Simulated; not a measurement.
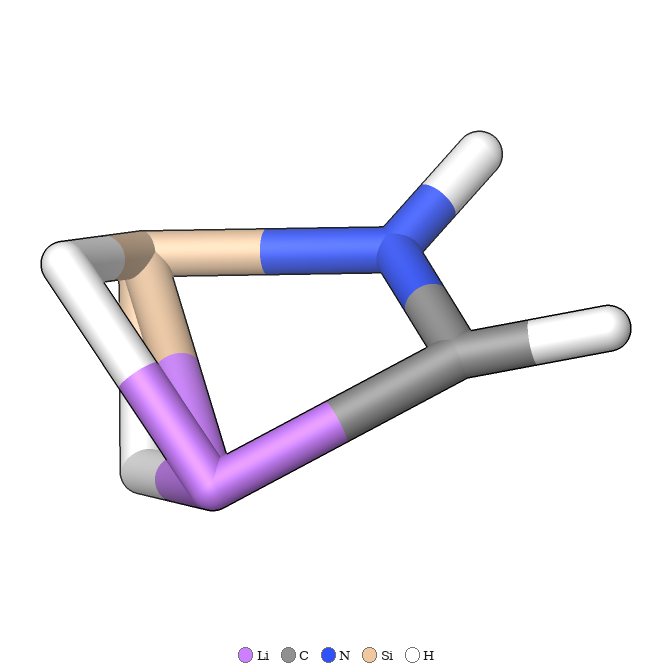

A stick model of a molecule.

**Count the atoms of each element.**

CH₄LiNSi, 8 atoms: 1 carbon, 4 hydrogen, 1 lithium, 1 nitrogen and 1 silicon.

**Give the symmetry (Schoenflies symbol).**

Cs.

**How many atoms are distinct by symmetry?**

7: 1 Li, 1 C, 1 N, 1 Si, 1 H, 2 H, 1 H.

**How many bonds of each kind are drawn?**

2 Li–H, 2 Si–H, 1 C–Li, 1 C–N, 1 Li–Si, 1 C–H, 1 N–Si, 1 N–H. Sticks follow a distance rule.

More results for the same structure follow; atom numbers are the same in all pictures, views and colours differ. Computed geometry: PBE0-D4/def2-TZVP optimisation. No frequency run is at hand to confirm it as a minimum.

**Geometry**

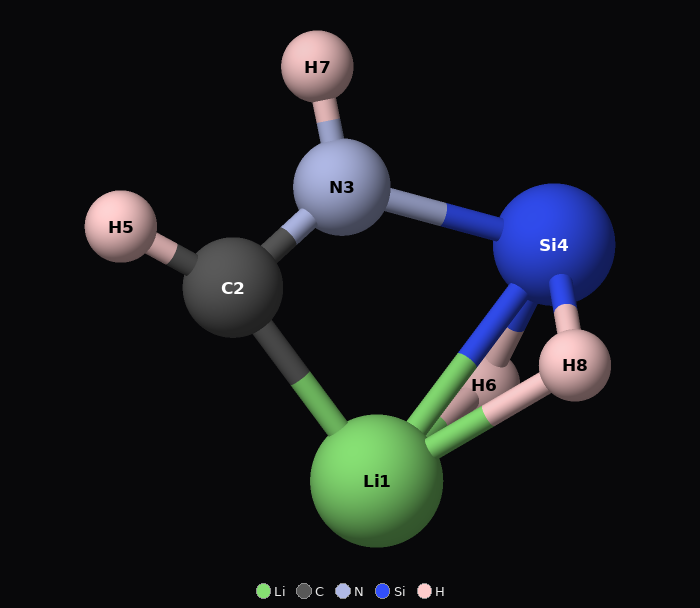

No frequency run is at hand to confirm it as a minimum.

What are the angles Li1–C2–H5, Li1–Si4–N3, C2–Li1–Si4, C2–Li1–H6, C2–N3–Si4, C2–N3–H7, N3–C2–H5, N3–Si4–H6, Si4–Li1–H6, Si4–N3–H7, H6–Li1–H8, H6–Si4–H8?

```json
{"angle": "Li1–C2–H5", "degrees": "154.8"}
{"angle": "Li1–Si4–N3", "degrees": "64.9"}
{"angle": "C2–Li1–Si4", "degrees": "76.9"}
{"angle": "C2–Li1–H6", "degrees": "93.9"}
{"angle": "C2–N3–Si4", "degrees": "125.3"}
{"angle": "C2–N3–H7", "degrees": "119.5"}
{"angle": "N3–C2–H5", "degrees": "112.3"}
{"angle": "N3–Si4–H6", "degrees": "91.1"}
{"angle": "Si4–Li1–H6", "degrees": "37.7"}
{"angle": "Si4–N3–H7", "degrees": "115.1"}
{"angle": "H6–Li1–H8", "degrees": "67.6"}
{"angle": "H6–Si4–H8", "degrees": "89.0"}
```

**Electronic properties**

No frequency run is at hand to confirm it as a minimum. Properties computed with RKS PBE0-D4/def2-TZVPP.

Predict the main results.

- HOMO energy (Kohn–Sham orbital): −5.56 eV
- LUMO energy (Kohn–Sham orbital): −1.16 eV
- HOMO–LUMO gap: 4.40 eV
- dispersion correction: −11.7 kJ/mol

**Charges**

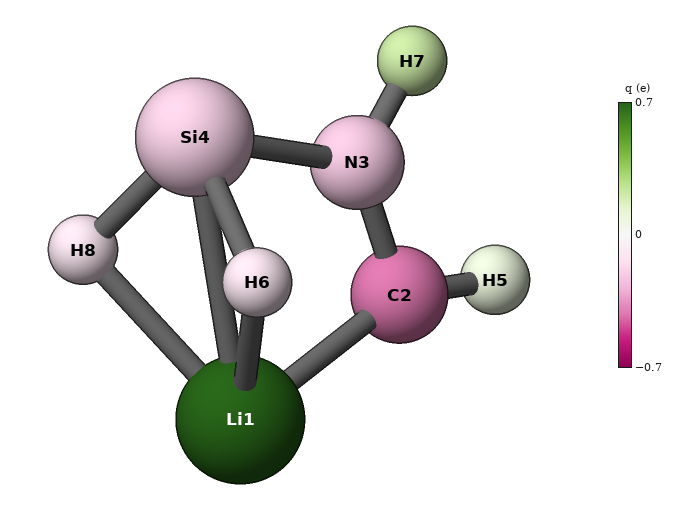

Atoms are coloured by their Mulliken charges. No frequency run is at hand to confirm it as a minimum. Properties computed with RKS PBE0-D4/def2-TZVP.

**Which atom carries the highest charge (most positive or least negative)?**

Li1 (0.69 e).

**And the lowest?**

C2 (−0.41 e).

List the Mulliken charges.

| atom | value (e) |
| --- | --- |
| Li1 | 0.69 |
| C2 | −0.41 |
| N3 | −0.21 |
| Si4 | −0.18 |
| H5 | 0.09 |
| H6 | −0.10 |
| H7 | 0.22 |
| H8 | −0.10 |

**Dipole moment**

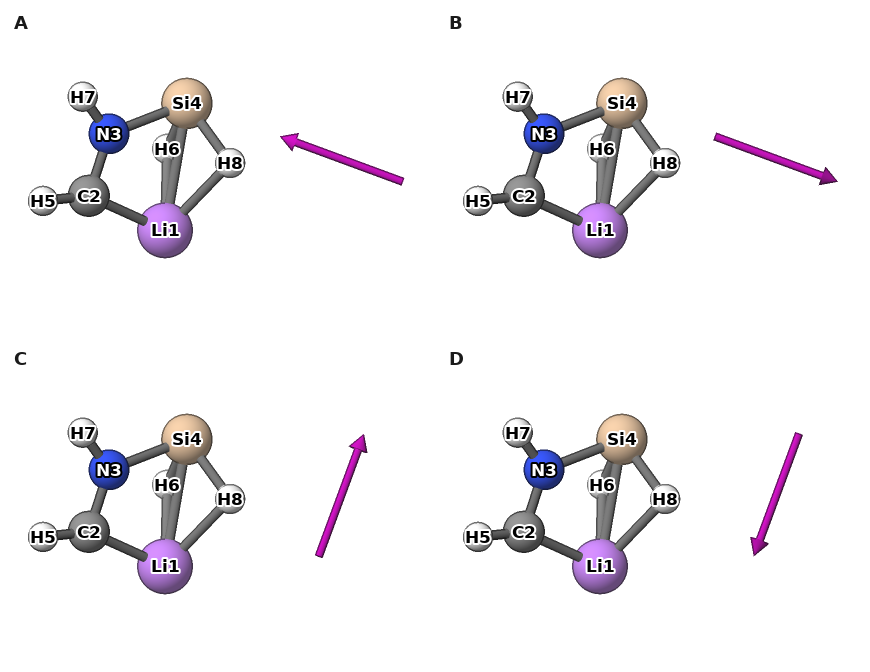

The same molecule four times, each with an arrow. No frequency run is at hand to confirm it as a minimum. Level of theory: RKS PBE0-D4/def2-TZVP.

**Which arrow points along the dipole moment, from the negative to the positive end?**

D. The dipole moment is 3.71 D; it points from the side of Si4 to the side of H5 (the outermost atoms at the two ends).

Mulliken values depend strongly on the basis set and can even reverse the polarity of a bond.

Wall-clock times with 8 atoms in the input: PBE0-D4/def2-TZVPP, 2.8 s; PBE0-D4/def2-TZVP, 28 s. They ran on 2 threads of Arm Neoverse V1. Launch command: `dft run in.yaml --threads 2 --pin off --events-out ev --progress --plain --max-ram 4352MiB`. This isn't a like-for-like benchmark. The hosts were shared with other jobs. The program was a development build.
